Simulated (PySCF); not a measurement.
**C₃H₁₀OSi (Si(OH)Me3): density, localisation and related maps**

Input

```
{"job": {"kind": "nmr", "xc": "PBE0", "basis": "pcSseg-1"}, "charge": 0, "multiplicity": 1}
Si    -0.024533     0.034232     0.302984
O     -0.037384     0.083307     1.982855
H      0.402003    -0.646787     2.427105
C      1.743242     0.018190    -0.331934
H      1.767979     0.080606    -1.431941
H      2.271826    -0.904310    -0.042068
H      2.310891     0.873117     0.067780
C     -0.908932     1.588371    -0.235537
H     -1.001496     1.629643    -1.332174
H     -0.363312     2.485715     0.094763
H     -1.921593     1.631007     0.194432
C     -0.924889    -1.494993    -0.313075
H     -1.956951    -1.526885     0.070110
H     -0.417427    -2.420227     0.004835
H     -0.972204    -1.507087    -1.414135
```

Command:

```sh
OMP_NUM_THREADS=1 python probes_run.py task.json out
```

Geometry: PBE0-D3(BJ)/def2-SVP.

Theory: PBE0/pcSseg-1, SCF density, gas phase, non-relativistic in PySCF.

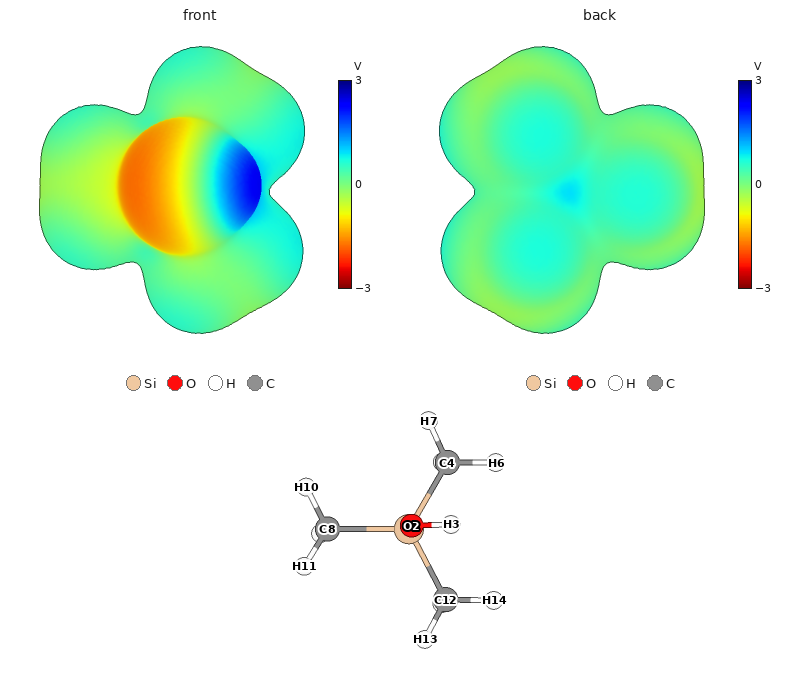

Figure 1. The electrostatic potential painted on the density surface at 0.002 e/bohr³, seen from the front and from behind; red is negative and blue positive. The bare structure is drawn below in the same view.

Question: Where is the surface potential most negative and most positive?

Answer: The most negative region (about −1.7 V, or −39 kcal/mol for a unit charge) lies over O2, the most positive (about +2.2 V, or +51 kcal/mol for a unit charge) over H3. O2 is a likely acceptor of a hydrogen bond.

Question: What dipole moment does the calculation give?

Answer: Its dipole moment is 1.45 D.

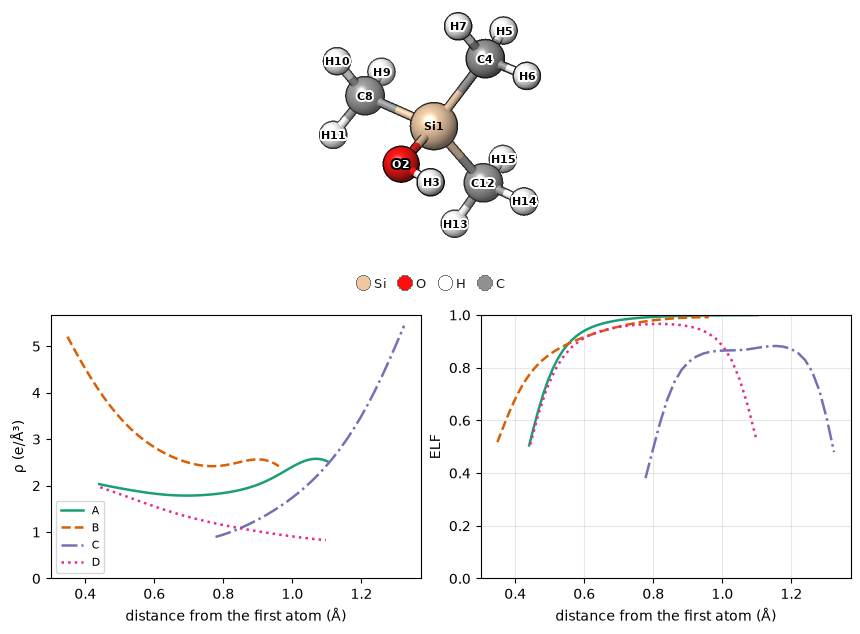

Figure 2. Total electron density and electron localisation function along straight lines between neighbouring atoms. The curves leave out the atomic cores. The structure is drawn too.

Question: Which curve belongs to which contact (C–H, C–Si, O–H and Si–O)? The first atom named is at distance zero.

Answer: Curve A: C–H (1.10 Å): the density is about 1.9 e/Å³ at the midpoint; the ELF climbs to about 1 towards the hydrogen, as it does in any bond to H; an ordinary covalent bond to hydrogen. Curve B: O–H (0.96 Å): the density is about 3.6 e/Å³ at the midpoint; the ELF climbs to about 1 towards the hydrogen; an ordinary covalent bond to hydrogen. Curve C: Si–O (1.68 Å): the density is about 1.1 e/Å³ at the midpoint; the ELF peaks at about 0.90 between the atoms, as expected for a shared but strongly polarised pair. Curve D: C–Si (1.87 Å): ρ is about 0.98 e/Å³ halfway; the ELF peaks at about 0.95 between the atoms (localised, covalent bonding).

Run time: the PBE0/pcSseg-1 NMR shielding run behind this (15 atoms in its input) needed 77 s on one thread of Intel Xeon at 2.5 GHz, with a peak memory of 0.7 GiB. The host was shared, so the time is rough.
